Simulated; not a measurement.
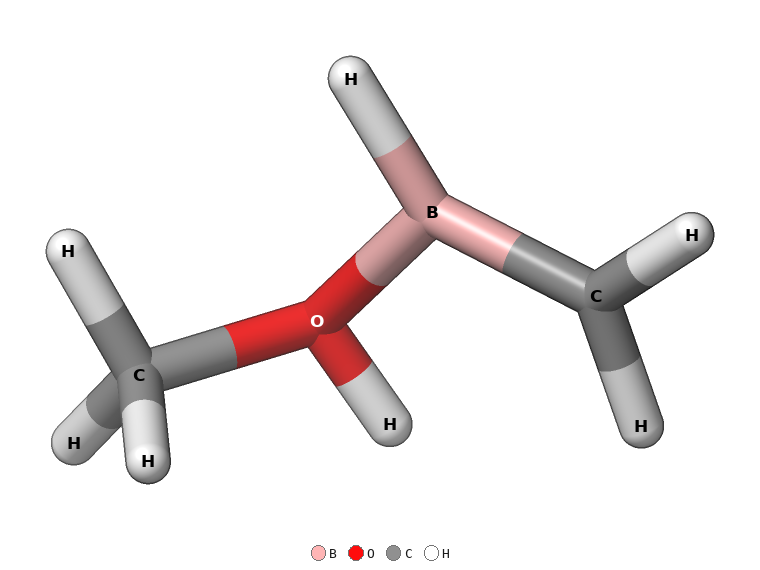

A stick model of a molecule.

> Which formula does it have?

C₂H₇BO, 11 atoms: 2 carbon, 7 hydrogen, 1 boron and 1 oxygen.

> Count the bonded pairs by element.

5 C–H, 1 B–O, 1 C–O, 1 C–B, 1 O–H, 1 B–H. Sticks follow a distance rule.

> Give the symmetry (Schoenflies symbol).

C1.

The parts below concern this one geometry. Atoms keep their numbers from picture to picture. The computed structure is the end point of a PBE0-D4/def2-TZVP optimisation.

**Vibrations**

Harmonic vibrations computed with RKS PBE0-D4/def2-TZVP at a stationary point of the same level.

> List the wavenumbers.

27 modes: 86, 164, 252, 359, 560, 625, 685, 755, 793, 859, 1016, 1056, 1122, 1186, 1311, 1371, 1463, 1482, 1497, 1517, 2658, 3072, 3108, 3166, 3196, 3210, 3782 cm⁻¹.

**Electronic properties**

Level of theory: RKS PBE-D4/def2-TZVPP.

> Give the dispersion correction at this level.

−15.0 kJ/mol.

**Dipole moment**

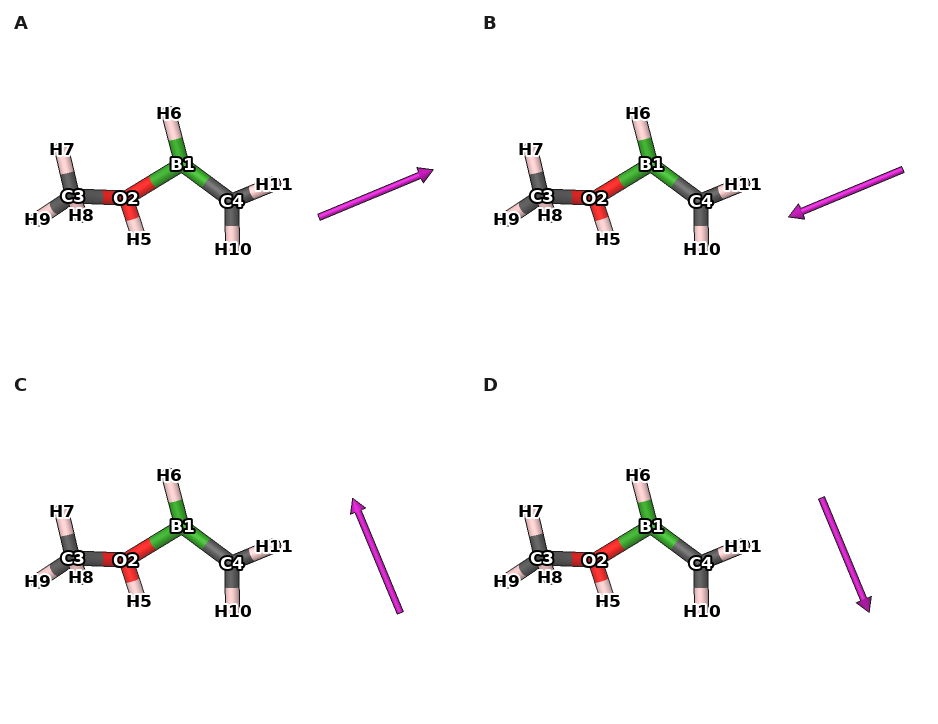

The same molecule four times, each with an arrow. Level of theory: RKS PBE0-D4/def2-TZVP.

> Which arrow points along the dipole moment, from the negative to the positive end?

B. The dipole moment is 5.38 D; it points from the side of H11 to the side of H9 (the outermost atoms at the two ends).

Wall-clock times with 11 atoms in the input: PBE-D4/def2-TZVPP, 1.4 s; PBE0-D4/def2-TZVP, 33 s; PBE0-D4/def2-TZVP vibrational analysis, 80 s. They ran on 4 threads of Arm Neoverse V1. Launch command: `dft run in.yaml --threads 4 --pin off --events-out ev --progress --plain --max-ram 9574MiB`. This isn't a like-for-like benchmark. The hosts were shared, so the times are rough. The program was a development build.
